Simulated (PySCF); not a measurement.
Consider C$_{5}$H$_{12}$Si$_{2}$.

The calculation's input:

```
{"job": {"kind": "nmr", "xc": "PBE0", "basis": "pcSseg-1"}, "charge": 0, "multiplicity": 1}
C      2.654110     0.114716     1.540835
C      1.668256    -0.645670     0.799355
C      0.854323    -1.282681     0.191298
C     -0.117215    -2.028977    -0.571483
Si    -0.888898    -0.952991    -1.962290
Si    -2.068684     0.815039    -1.045952
C     -0.911067     2.023216    -0.145707
H      2.360297     1.163989     1.592195
H      3.624074     0.047001     1.047507
H      2.749461    -0.274526     2.555098
H     -0.901547    -2.387383     0.100442
H      0.370916    -2.908300    -0.998078
H     -1.726322    -1.872876    -2.750767
H      0.218252    -0.559250    -2.847565
H     -3.080003     0.373099    -0.070497
H     -2.810021     1.572666    -2.066923
H     -0.351776     1.514175     0.634323
H     -0.190825     2.461680    -0.830994
H     -1.463136     2.836323     0.317144
```

Launched as:

```sh
OMP_NUM_THREADS=1 python probes_run.py task.json out
```

Geometry: GFN2-xTB.

Level of theory: PBE0/pcSseg-1, SCF density, gas phase, non-relativistic in PySCF 2.14.0.

Question: What can the converged electron density and electron localisation function tell about the bonding?

Answer: C–C (1.20 Å): ρ at the midpoint is about 2.7 e/Å³; the ELF peaks at about 0.80 between the atoms: a multiple bond.
C–Si (1.90 Å): ρ is about 0.9 e/Å³ halfway; the ELF peaks at about 0.95 between the atoms (a shared electron pair).
C–H (1.09 Å): the density is about 2 e/Å³ at the midpoint; the ELF climbs to about 1 towards the hydrogen, as it does in any bond to H: an ordinary covalent bond to hydrogen.

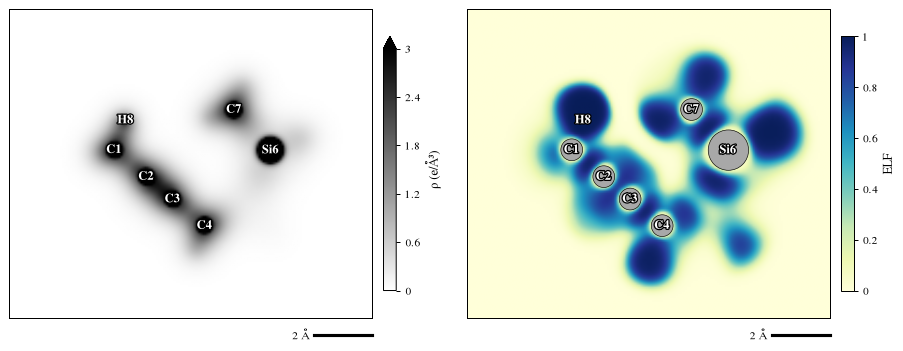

Computed electron density and electron localisation function on the plane of atoms C2, C1 and H8, in this order. Grey discs cover the atomic cores in the ELF map. 

The PBE0/pcSseg-1 NMR shielding run behind this (19 atoms in its input) took 76 s on one thread of Arm Neoverse N1, with a peak memory of 0.86 GiB. The host was shared, so the time is rough.
